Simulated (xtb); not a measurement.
Energy and gradient calculation, with input and output: C2HAlBrF

System: C2HAlBrF, multiplicity 3.
Method: GFN1-xTB (xtb 6.7.1).

The geometry is that of the parent species in another charge or spin state. The geometry comes from this level: GFN2-xTB.

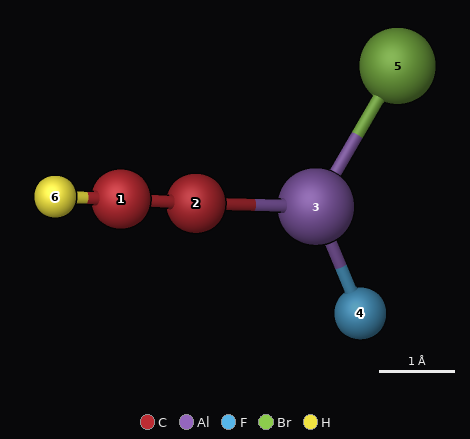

**Figure 1.** The structure as given in the input (ball-and-stick view, seen at a tilt; atoms are numbered from 1 in the order of the input). Sticks mark near contacts.

Summary:

```json
{"quantity": "outcome", "value": "converged"}
{"quantity": "electrons treated", "value": "26"}
{"quantity": "total energy", "value": "−14.946865 hartree"}
{"quantity": "dispersion energy", "value": "−0.001907 hartree"}
{"quantity": "basis functions", "value": "34"}
{"quantity": "largest force", "value": "3.910 eV/Å"}
{"quantity": "dipole moment", "value": "3.68 D"}
{"quantity": "hardware", "value": "1 thread of Intel Xeon (Granite Rapids), 96 GiB of memory available, shared host"}
{"quantity": "peak memory", "value": "0.068 GiB"}
```

The input (mol.xyz):
```
6

C     -0.00276000     0.04546000     1.92263000
C     -0.01288000    -0.05367000     0.71812000
Al    -0.01512000    -0.16360000    -1.20277000
F     -0.16727000    -1.62406000    -1.94510000
Br     0.19397000     1.68117000    -2.46761000
H      0.00406000     0.11470000     2.97473000
```

File xtb.inp:
```
$chrg 0
$spin 2
$end
```

Launched with:
```bash
xtb --json -I xtb.inp --grad --gfn 1 -- mol.xyz > mol.out 2> xtb.err
```

The program's output:
```
* xtb version 6.7.1
   ID    Z sym.   atoms
    1    6 C      1, 2
    2   13 Al     3
    3    9 F      4
    4   35 Br     5
    5    1 H      6

           -------------------------------------------------
          |                Calculation Setup                |
           -------------------------------------------------

          program call               : xtb --json -I xtb.inp --grad --gfn 1 -- mol.xyz
          coordinate file            : mol.xyz
          omp threads                :                     1

           -------------------------------------------------
          |                 G F N 1 - x T B                 |
           -------------------------------------------------

      * Hamiltonian:
        H0-scaling (s, p, d)           1.850000    2.250000    2.000000
        zeta-weighting                 0.000000
      * Dispersion:
        s8                             2.400000
        a1                             0.630000
        a2                             5.000000
        s9                             0.000000
      * Repulsion:
        kExp                           1.500000
        rExp                           1.000000
      * Coulomb:
        alpha                          2.000000
        third order                    atomic
        anisotropic                    false
      * Halogen bond correction:
        rad-scale                      1.300000
        damping                        0.440000

          ...................................................
          :                      SETUP                      :
          :.................................................:
          :  # basis functions                  34          :
          :  # atomic orbitals                  32          :
          :  # shells                           14          :
          :  # electrons                        26          :
          :  # halogen bonds                     0          :
          :  max. iterations                   250          :
          :  Hamiltonian                  GFN1-xTB          :
          :  restarted?                      false          :
          :  GBSA solvation                  false          :
          :  PC potential                    false          :
          :  electronic temp.          300.0000000     K    :
          :  accuracy                    1.0000000          :
          :  -> integral cutoff          0.2500000E+02      :
          :  -> integral neglect         0.1000000E-07      :
          :  -> SCF convergence          0.1000000E-05 Eh   :
          :  -> wf. convergence          0.2000000E-04 e    :
          :  Broyden damping             0.4000000          :
          :  net charge                          0          :
          :  unpaired electrons                  2          :
          ...................................................

 iter      E             dE          RMSdq      gap      omega  full diag
   1    -14.8936875 -0.148937E+02  0.880E+00    1.37       0.0  T
   2    -14.5787585  0.314929E+00  0.584E+00    1.12       1.0  T
   3    -14.4977669  0.809916E-01  0.804E+00    0.18       1.0  T
   4    -15.0552437 -0.557477E+00  0.216E+00    1.42       1.0  T
   5    -15.0225582  0.326855E-01  0.269E+00    1.23       1.0  T
   6    -15.0197624  0.279582E-02  0.273E+00    1.23       1.0  T
   7    -15.0061262  0.136362E-01  0.286E+00    1.12       1.0  T
   8    -15.0109725 -0.484633E-02  0.262E+00    0.64       1.0  T
   9    -15.0126378 -0.166528E-02  0.268E+00    1.22       1.0  T
  10    -15.0807463 -0.681085E-01  0.136E+00    1.07       1.0  T
  11    -15.0914845 -0.107383E-01  0.102E+00    1.05       1.0  T
  12    -15.0718796  0.196049E-01  0.150E+00    1.12       1.0  T
  13    -15.1023878 -0.305082E-01  0.358E-01    1.00       1.0  T
  14    -15.1030511 -0.663317E-03  0.290E-01    1.04       1.0  T
  15    -15.1037501 -0.698991E-03  0.142E-01    1.04       1.0  T
  16    -15.1038378 -0.877168E-04  0.963E-02    1.05       1.0  T
  17    -15.1039650 -0.127194E-03  0.127E-02    1.05       3.2  T
  18    -15.1039670 -0.198766E-05  0.523E-03    1.05       7.8  T
  19    -15.1039656  0.144646E-05  0.104E-02    1.05       3.9  T
  20    -15.1039672 -0.160157E-05  0.116E-03    1.05      35.3  T
  21    -15.1039672 -0.147649E-07  0.521E-04    1.05      78.4  T
  22    -15.1039672 -0.366462E-08  0.151E-04    1.05     270.0  T
  23    -15.1039672 -0.333117E-09  0.280E-05    1.05    1457.6  T

   *** convergence criteria satisfied after 23 iterations ***

         #    Occupation            Energy/Eh            Energy/eV
      -------------------------------------------------------------
         1        2.0000           -0.7981402             -21.7185
       ...           ...                  ...                  ...
         8        2.0000           -0.5032485             -13.6941
         9        1.9998           -0.4876293             -13.2691
        10        1.9975           -0.4851880             -13.2026
        11        1.9856           -0.4835184             -13.1572
        12        1.9086           -0.4816847             -13.1073
        13        1.1085           -0.4775011             -12.9935
        14        1.0000           -0.2792514              -7.5988 (HOMO)
        15                         -0.2407936              -6.5523 (LUMO)
        16                         -0.2306460              -6.2762
        17                         -0.1508201              -4.1040
        18                         -0.1360132              -3.7011
        19                         -0.1349576              -3.6724
       ...                                ...                  ...
        32                          1.2682694              34.5114
      -------------------------------------------------------------
                  HL-Gap            0.0384578 Eh            1.0465 eV
             Fermi-level           -0.3697625 Eh          -10.0617 eV

 transition dipole moment (au) for excitation:          13          14
     X       Y       Z
   0.0507   0.4003  -1.0945  total (au/Debye):    1.166   2.965
 dE (eV)             :    5.395
 oscillator strength :  0.25432E+00

 SCC (total)                   0 d,  0 h,  0 min,  0.007 sec
 SCC setup                      ...        0 min,  0.000 sec (  0.701%)
 Dispersion                     ...        0 min,  0.000 sec (  0.323%)
 classical contributions        ...        0 min,  0.000 sec (  0.132%)
 integral evaluation            ...        0 min,  0.001 sec ( 16.452%)
 iterations                     ...        0 min,  0.003 sec ( 34.991%)
 molecular gradient             ...        0 min,  0.002 sec ( 25.096%)
 printout                       ...        0 min,  0.002 sec ( 22.183%)

         :::::::::::::::::::::::::::::::::::::::::::::::::::::
         ::                     SUMMARY                     ::
         :::::::::::::::::::::::::::::::::::::::::::::::::::::
         :: total energy             -14.946865391872 Eh    ::
         :: gradient norm              0.108871602774 Eh/a0 ::
         :: HOMO-LUMO gap              1.046489747756 eV    ::
         ::.................................................::
         :: SCC energy               -15.103967176343 Eh    ::
         :: -> electrostatic           0.024342944836 Eh    ::
         :: repulsion energy           0.159009067155 Eh    ::
         :: dispersion energy         -0.001907282683 Eh    ::
         :: halogen bond corr.         0.000000000000 Eh    ::
         :: add. restraining           0.000000000000 Eh    ::
         :: total charge               0.000000000498 e     ::
         :::::::::::::::::::::::::::::::::::::::::::::::::::::

           -------------------------------------------------
          |                Property Printout                |
           -------------------------------------------------

    * Orbital Energies and Occupations

         #    Occupation            Energy/Eh            Energy/eV
      -------------------------------------------------------------
         1        2.0000           -0.7981402             -21.7185
         2        2.0000           -0.7495626             -20.3966
         3        2.0000           -0.6516542             -17.7324
         4        2.0000           -0.5936147             -16.1531
         5        2.0000           -0.5377370             -14.6326
         6        2.0000           -0.5115403             -13.9197
         7        2.0000           -0.5050831             -13.7440
         8        2.0000           -0.5032485             -13.6941
         9        1.9998           -0.4876293             -13.2691
        10        1.9975           -0.4851880             -13.2026
        11        1.9856           -0.4835184             -13.1572
        12        1.9086           -0.4816847             -13.1073
        13        1.1085           -0.4775011             -12.9935
        14        1.0000           -0.2792514              -7.5988 (HOMO)
        15                         -0.2407936              -6.5523 (LUMO)
        16                         -0.2306460              -6.2762
        17                         -0.1508201              -4.1040
        18                         -0.1360132              -3.7011
        19                         -0.1349576              -3.6724
        20                         -0.1339211              -3.6442
        21                         -0.1174702              -3.1965
        22                         -0.0884636              -2.4072
        23                          0.0040947               0.1114
        24                          0.0241946               0.6584
        25                          0.0739476               2.0122
       ...                                ...                  ...
        32                          1.2682694              34.5114
      -------------------------------------------------------------
                  HL-Gap            0.0384578 Eh            1.0465 eV
             Fermi-level           -0.3697625 Eh          -10.0617 eV

  Mulliken/CM5 charges         n(s)   n(p)   n(d)
     1C    -0.01416 -0.06467   1.124  2.890  0.000
     2C    -0.04552 -0.01513   1.243  2.803  0.000
     3Al    0.31848  0.20615   1.331  0.861  0.489
     4F    -0.32804 -0.31321   1.790  5.538  0.000
     5Br   -0.00693  0.05578   1.912  4.987  0.108
     6H     0.07617  0.13109   0.924  0.000  0.000

Wiberg/Mayer (AO) data.
largest (>0.10) Wiberg bond orders for each atom

 ---------------------------------------------------------------------------
     #   Z sym  total        # sym  WBO       # sym  WBO       # sym  WBO
 ---------------------------------------------------------------------------
     1   6 C    3.927 --     2 C    2.795     6 H    0.949     3 Al   0.119
     2   6 C    3.633 --     1 C    2.795     3 Al   0.655     5 Br   0.155
     3  13 Al   2.907 --     5 Br   1.148     4 F    0.967     2 C    0.655
                             1 C    0.119
     4   9 F    1.108 --     3 Al   0.967     5 Br   0.101
     5  35 Br   1.448 --     3 Al   1.148     2 C    0.155     4 F    0.101
     6   1 H    0.978 --     1 C    0.949
 ---------------------------------------------------------------------------

Topologies differ in total number of bonds
Writing topology from bond orders to xtbtopo.mol

 dipole moment from electron density (au)
     X       Y       Z
   0.0468   0.4975   1.3575  total (Debye):    3.677

           -------------------------------------------------
          | TOTAL ENERGY              -14.946865391872 Eh   |
          | GRADIENT NORM               0.108871602774 Eh/α |
          | HOMO-LUMO GAP               1.046489747756 eV   |
           -------------------------------------------------

------------------------------------------------------------------------
------------------------------------------------------------------------
 total:
 *  cpu-time:     0 d,  0 h,  0 min,  0.012 sec
 * ratio c/w:     1.000 speedup
 SCF:
 *  cpu-time:     0 d,  0 h,  0 min,  0.008 sec
 * ratio c/w:     1.000 speedup
```

Standard error:
```
normal termination of xtb
```

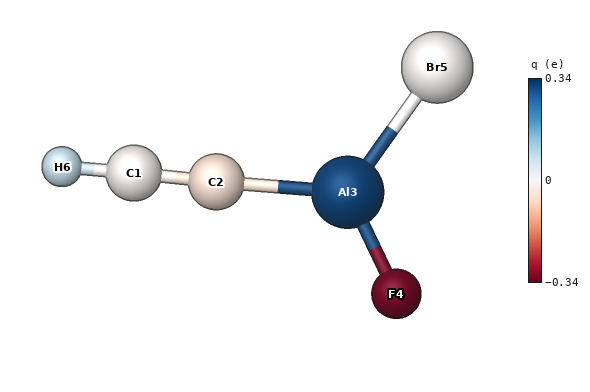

**Figure 2.** Mulliken charges, as the colour of each atom (ball-and-stick view, seen on its broad side; atoms are numbered from 1 in the order of the input). By element: C −0.05 to −0.01, Al +0.32, F −0.33, Br −0.01 and H +0.08 e.
